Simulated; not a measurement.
# Lattice dynamics of GeF2 (model cell, started as fluorite)

Wanted: phonon frequencies of GeF2 (model cell, started as fluorite) and what follows from them.

Method: DFT PBEsol, scalar-relativistic, plane waves, PAW.

The structure was built from a prototype and need not be the compound's stable phase.

**1. Set-up**

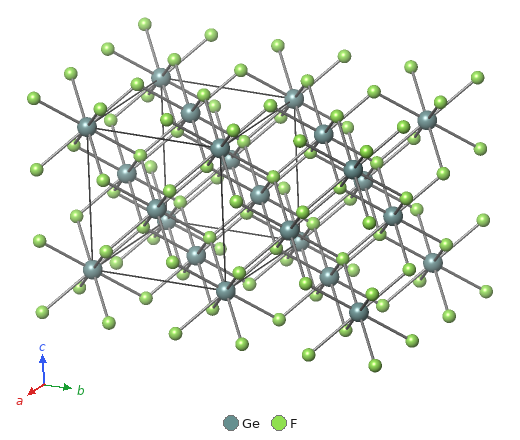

The starting structure, seen slightly off an axis (germanium teal, fluorine green). 1×2×1 cells are drawn. This picture shows the conventional cell, with its axes. Some periodic images of atoms are drawn too.

Coordinates:

```cif
data_structure
_symmetry_space_group_name_H-M 'P 1'
_symmetry_Int_Tables_number 1
_cell_length_a 3.7508
_cell_length_b 3.7508
_cell_length_c 3.7508
_cell_angle_alpha 60.000
_cell_angle_beta 60.000
_cell_angle_gamma 60.000
_cell_volume 37.31
loop_
_atom_site_label
_atom_site_type_symbol
_atom_site_fract_x
_atom_site_fract_y
_atom_site_fract_z
_atom_site_occupancy
Ge1 Ge 0.00000 0.00000 0.00000 1
F2 F 0.25000 0.25000 0.25000 1
F3 F 0.75000 0.75000 0.75000 1
```

**2. Rough relaxation**

A rough relaxation comes first, because large forces or stress need no tight tolerances yet.

Contents of input.yaml:

```yaml
crystal:
  lattice:
    - [0.0, 2.65223, 2.65223]
    - [2.65223, 0.0, 2.65223]
    - [2.65223, 2.65223, 0.0]
  atoms:
    - { symbol: Ge, position: [0.0, 0.0, 0.0] }
    - { symbol: F, position: [0.25, 0.25, 0.25] }
    - { symbol: F, position: [0.75, 0.75, 0.75] }
kpoints:
  mp_grid: { grid: [6, 6, 6] }
hamiltonian:
  xc: pbesol
scf:
  occupations: { method: gaussian, width: 0.1 }
output:
  forces: true
  stress: true
  eigenvalues: true
relax:
  adjacent_minimum: "off"
  f_tol: 0.05
  max_steps: 80
  cell: { stress_tol: 0.5 }
```

On the command line:

```console
> dft run input.yaml --threads 4 --pin off --max-ram 7168MiB --backend cpu --events-out ev --progress --plain --runs-dir out
```

Numbers of over 12 decimals in the logs are rounded to 6 here.

Output:

```text
The last accepted step is kept in <dir> (removed where the run ends without a failure and the disk answers)
Engine: dft, aarch64-unknown-linux-gnu
Pseudopotentials: kind: paw
Pseudopotential: Ge, paw, valence charge 14, recommended cutoff 420 eV (normal), Ge.paw
Pseudopotential: F, paw, valence charge 7, recommended cutoff 420 eV (normal), F.paw
Functional definition: PBEsol
  exchange = pbesol_x
[...]
F+E_penalty+E_count = -5854.48372310 eV   max|allowed force component| = 8.789e-17 eV/Å   (the final SCF, on the basis selected at the relaxed cell)
  cell:  # Å, volume = 40.4853 Å³
    - [0, 2.725352, 2.725352]
    - [2.725352, 0, 2.725352]
    - [2.725352, 2.725352, 0]
  atoms:
    - { symbol: Ge, position: [0, 0, 0] }
    - { symbol: F, position: [0.25, 0.25, 0.25] }
    - { symbol: F, position: [0.750000, 0.750000, 0.750000] }
[key lines of the parts left out:]
SCF converged after 5 iterations
Free energy (F): -5854.483723 eV
Fermi energy:    6.788158 eV
P = ⅓ Tr σ = 0.1380 GPa (1.380 kbar)
```

Wall time 2 s (4 threads of Arm Neoverse V1, shared host); peak memory 0.3 GiB; 6.2 s of CPU time.

Step by step:

```csv
step,energy less that of the first step (eV),largest force component (eV/Å),pressure (GPa),volume (Å³)
1,0.0000,0.0000,9.41,37.31
2,-0.0687,0.0000,0.77,39.91
3,-0.0683,0.0000,0.06,40.16
4*,-0.0867,0.0000,0.91,40.16
5,-0.0864,0.0000,0.12,40.49
6*,-0.0877,0.0000,0.14,40.49
```

Relaxation steps marked * repeat the geometry before them on a plane-wave basis chosen anew for their cell, so energy and pressure can jump there.

The run keeps the 48 symmetry operations that it works with, so distortions that break them were not tested.

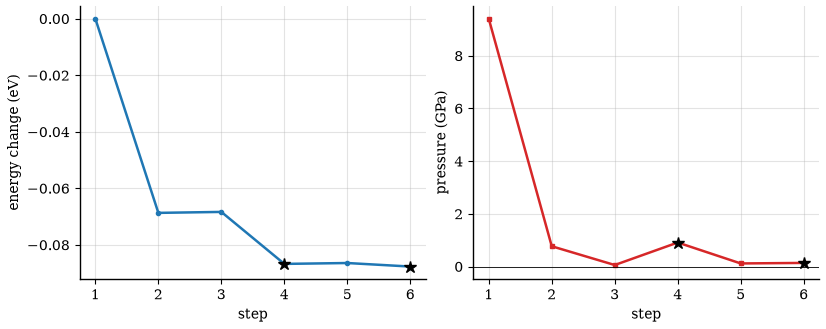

Energy and pressure along the relaxation. Stars mark steps on a basis chosen anew.

```csv
"conventional cell, symmetrised",before,after,change
a (Å),5.304,5.451,+2.8 %
b (Å),5.304,5.451,+2.8 %
c (Å),5.304,5.451,+2.8 %
volume (Å³/atom),12.44,13.50,+8.5 %
```

The relaxed structure:

```
Ge F
1.0
     0.00000    2.72535    2.72535
     2.72535    0.00000    2.72535
     2.72535    2.72535    0.00000
Ge F
1 2
Direct
  0.00000 0.00000 0.00000
  0.25000 0.25000 0.25000
  0.75000 0.75000 0.75000
```

This step gave:

| Item | Value |
| --- | --- |
| pressure | 0.1380 GPa |
| gap on the k-mesh | 3.707 eV |
| volume per atom | 13.50 Å³ |
| direct gap on mesh | 4.046 eV |

In this step the volume went from 12.44 to 13.50 Å³/atom.

**3. Relaxation**

Harmonic phonons are second derivatives at a point where the forces vanish, and they are wanted at zero stress, so atoms and cell are relaxed first.

Contents of input.yaml:

```yaml
crystal:
  lattice:
    - [0.0, 2.7253518186, 2.7253518186]
    - [2.7253518186, 0.0, 2.7253518186]
    - [2.7253518186, 2.7253518186, 0.0]
  atoms:
    - { symbol: Ge, position: [0.0, 0.0, 0.0] }
    - { symbol: F, position: [0.25, 0.25, 0.25] }
    - { symbol: F, position: [0.75, 0.75, 0.75] }
kpoints:
  mp_grid: { grid: [6, 6, 6] }
hamiltonian:
  xc: pbesol
scf:
  occupations: { method: gaussian, width: 0.02 }
output:
  forces: true
  stress: true
  eigenvalues: true
  write_density: true
  write_potential: true
  elf: true
  volumetric_format: npy
relax:
  adjacent_minimum: "off"
  f_tol: 0.005
  max_steps: 80
  cell: { stress_tol: 0.05 }
```

Output:

```text
[...]
Crystal: 3 atoms, lattice volume = 40.485 Å³
Basis set: ecut = 420 eV, 749 PW (Γ), exchange–correlation on 54×54×54 points (8 copies of the dense FFT grid, shifted against one another)
Bands: 18, of which v1, the nominal top of the filled ones, is band 14 counted from 1 (13 counted from 0)
Symmetry: 48 space group operations
[...]
k-points: 16 of 216
[...]
SCF iter   1: F=—  HF=-5854.496884 eV  |F-HF|=—  |Δ(HF+E_count)|=         —  Δρ=1.38e-2  dr2=4.84e-2  ethr=1.77e-3  ⟨swp⟩=5.7  Hψ=1264  notcnv=0
[...]
SCF iter   6: F=-5854.483723 eV  HF=-5854.483723 eV  |F-HF|=9.91e-9  |Δ(HF+E_count)|=   2.59e-7  Δρ=4.69e-6  dr2=4.17e-9  ethr=3.57e-10  ⟨swp⟩=8.2  Hψ=1952  notcnv=0
SCF 1 converged in 6 iterations: F = -5854.483723 eV  dr2 = 4.17e-9
[...]
relax step   1: F+E_penalty+E_count = -5854.48372309 eV  Δ(F+E_penalty+E_count) = +0.000e0 eV  max|allowed force component| = 7.710e-18 eV/Å  Δτ_max = 0.0000 Å  P = +0.138 GPa  Ω = 40.485 Å³  (6 SCF iters, dr2 threshold 1.00e-7 eV, accepted)
Crystal: 3 atoms, lattice volume = 40.539 Å³
Basis set: ecut = 420 eV, 821 PW (Γ), exchange–correlation on 54×54×54 points (8 copies of the dense FFT grid, shifted against one another)
[...]
SCF iter   4: F=-5854.483529 eV  HF=-5854.483529 eV  |F-HF|=9.98e-9  |Δ(HF+E_count)|=   1.06e-7  Δρ=7.39e-6  dr2=2.80e-8  ethr=1.70e-10  ⟨swp⟩=5.5  Hψ=1623  notcnv=0
SCF 2 converged in 4 iterations: F = -5854.483529 eV  dr2 = 2.80e-8
relax step   2: F+E_penalty+E_count = -5854.48352907 eV  Δ(F+E_penalty+E_count) = +1.940e-4 eV  max|allowed force component| = 6.399e-17 eV/Å  Δτ_max = 0.0000 Å  P = +0.001 GPa  Ω = 40.539 Å³  energy of the carried Pulay correction = -2.174e-4 eV  (4 SCF iters, dr2 threshold 4.76e-8 eV, accepted)
[...]
SCF iter   6: F=-5854.484197 eV  HF=-5854.484197 eV  |F-HF|=5.46e-12  |Δ(HF+E_count)|=   2.50e-9  Δρ=2.80e-7  dr2=2.93e-11  ethr=1.00e-12  ⟨swp⟩=4.0  Hψ=1384  notcnv=0
SCF 3 converged in 6 iterations: F = -5854.484197 eV  dr2 = 2.93e-11
relax step   3: F+E_penalty+E_count = -5854.48419658 eV  Δ(F+E_penalty+E_count) = -6.675e-4 eV  max|allowed force component| = 6.862e-17 eV/Å  Δτ_max = 0.0000 Å  P = +0.013 GPa  Ω = 40.539 Å³  stress off target by 1.29e-2 GPa  SCF on the basis re-selected at this cell (its energy is not comparable with the rows above)  (6 SCF iters)
[...]
SCF converged after 6 iterations
Free energy (F): -5854.484197 eV
[...]
Internal energy: -5854.484197 eV  (E = F + TS)
E sigma→0 (E₀):  -5854.484197 eV
Fermi energy:    6.766446 eV
[...]
--- Stress (GPa, compression-positive) ---
        0.012852       0.000000      -0.000000
        0.000000       0.012852       0.000000
       -0.000000      -0.000000       0.012852
  P = ⅓ Tr σ = 0.0129 GPa (0.129 kbar)
--- Band table (eV; the first three rows and the last of 16) ---
  k-point 0: bands = [... 10 lower, 1.1091, 2.1907, 2.1907, 2.1907, 10.3345, 10.3345, 10.3345, 16.0950]
  k-point 1: bands = [... 10 lower, 1.1035, 2.0736, 2.0736, 3.2155, 9.9403, 10.6079, 10.6079, 17.1893]
  k-point 2: bands = [... 10 lower, 1.1248, 1.8130, 1.8130, 4.4390, 9.6923, 11.1787, 11.1787, 18.2486]
  k-point 15: bands = [... 10 lower, 1.8243, 2.7133, 2.8144, 4.8099, 9.5541, 11.2309, 12.0601, 14.1683]
--- Relaxed structure (2 steps of the walk, 2 accepted, 1 SCFs on fresh bases) ---
[...]
cell:  # Å, volume = 40.5394 Å³
    - [0, 2.726564, 2.726564]
    - [2.726564, 0, 2.726564]
    - [2.726564, 2.726564, 0.0]
  atoms:
    - { symbol: Ge, position: [0, 0, 0] }
    - { symbol: F, position: [0.25, 0.25, 0.25] }
    - { symbol: F, position: [0.75, 0.75, 0.75] }
```

Elapsed: 1.2 s, on 4 threads; peak memory 0.31 GiB.

Little changed from the start: no atom moved by 0.005 Å and no cell edge by 0.1 %.

Numbers from this step:

```
pressure           : 0.01285 GPa
volume per atom    : 13.51 Å³
direct gap on mesh : 4.045 eV
```

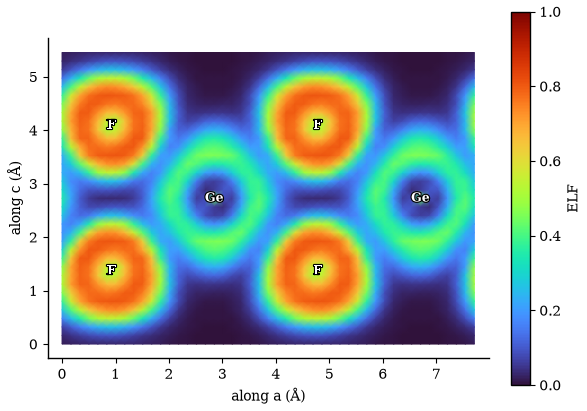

ELF in the ac plane of a cell with a along [110], b along [-110] and c along [001] of the cube at fractional y = 0.000, with atoms of Ge and F within 0.2 Å of it. It is the smooth field of the valence electrons, not physical close to the nuclei. The map starts off the cell's origin, so that atoms lie inside it.

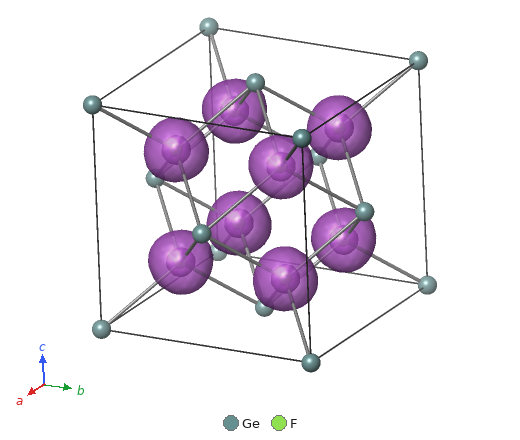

Surface of ELF = 0.73.

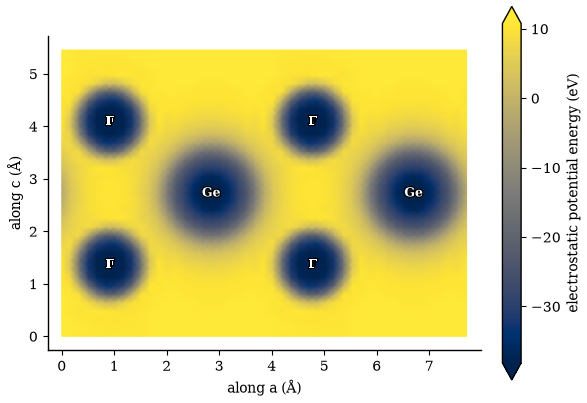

Electrostatic potential energy in the ac plane of a cell with a along [110], b along [-110] and c along [001] of the cube at fractional y = 0.000, with atoms of Ge and F within 0.2 Å of it. With pseudopotentials it is smooth inside the atoms' cores, unlike the true potential. The map starts off the cell's origin, so that atoms lie inside it.

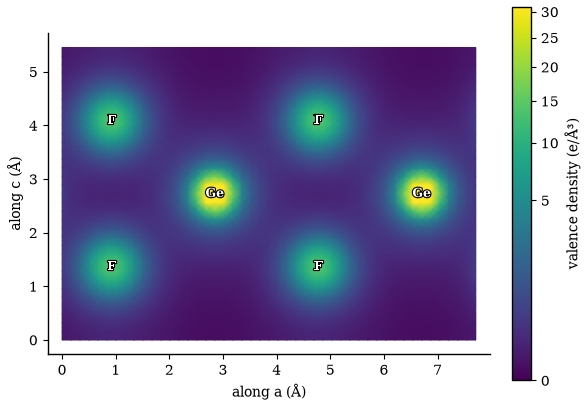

Valence density in the ac plane of a cell with a along [110], b along [-110] and c along [001] of the cube at fractional y = 0.000, with atoms of Ge and F within 0.2 Å of it. It is the smooth field of the valence electrons, not physical close to the nuclei. The map starts off the cell's origin, so that atoms lie inside it. The colour scale is stretched toward low values.

In this step the volume went from 13.50 to 13.51 Å³/atom.

**4. Tight relaxation**

Phonons need a cell at rest on their own settings, so the relaxation is repeated with tight tolerances on forces and stress, using the mesh and the filling of the phonon run that follows.

Contents of input.yaml:

```yaml
crystal:
  lattice:
    - [0.0, 2.7265642097, 2.7265642097]
    - [2.7265642097, 0.0, 2.7265642097]
    - [2.7265642097, 2.7265642097, 0.0]
  atoms:
    - { symbol: Ge, position: [0.0, 0.0, 0.0] }
    - { symbol: F, position: [0.25, 0.25, 0.25] }
    - { symbol: F, position: [0.75, 0.75, 0.75] }
kpoints:
  mp_grid: { grid: [8, 8, 8] }
hamiltonian:
  xc: pbesol
scf:
  occupations: { method: fixed }
output:
  forces: true
  stress: true
  eigenvalues: true
relax:
  adjacent_minimum: "off"
  f_tol: 0.001
  max_steps: 60
  cell: { stress_tol: 0.01 }
```

Output:

```text
[...]
Crystal: 3 atoms, lattice volume = 40.539 Å³
Basis set: ecut = 420 eV, 821 PW (Γ), exchange–correlation on 54×54×54 points (8 copies of the dense FFT grid, shifted against one another)
Bands: 18, of which v1, the nominal top of the filled ones, is band 14 counted from 1 (13 counted from 0)
Symmetry: 48 space group operations
[...]
k-points: 29 of 512
[...]
k-point 28: bands = [... 10 lower, 1.1266, 2.7500, 2.7744, 4.8833, 10.3942, 10.3942, 12.0363, 14.3374]
--- Relaxed structure (2 steps of the walk, 2 accepted, 1 SCFs on fresh bases) ---
[...]
cell:  # Å, volume = 40.5444 Å³
    - [0, 2.726677, 2.726677]
    - [2.726677, 0, 2.726677]
    - [2.726677, 2.726677, 0]
  atoms:
    - { symbol: Ge, position: [0, 0, 0] }
    - { symbol: F, position: [0.25, 0.25, 0.25] }
    - { symbol: F, position: [0.75, 0.75, 0.75] }
[key lines of the parts left out:]
SCF converged after 5 iterations
Free energy (F): -5854.483777 eV
Fermi energy:    4.910903 eV
P = ⅓ Tr σ = 0.0010 GPa (0.010 kbar)
```

Wall time 1.5 s (4 threads); peak memory 0.32 GiB.

Little changed from the start: no atom moved by 0.005 Å and no cell edge by 0.1 %.

This step gave:

* pressure: 0.001032 GPa
* direct gap on mesh: 4.046 eV

The forces vanish by symmetry and the pressure is 0.001 GPa, within the tolerances set. The cell now holds 13.51 Å³/atom.

(Continued in part 2 of 3.)

[Logs are printed without paths, hosts, clocks, repeated set-up lines and the standing remarks that a program may print on its own settings, such as how far it seeks lower states.]

[Hosts, paths, dates, database ids (printed as entryN), source tags and the programs' standing remarks are cut or masked in the printed files.]
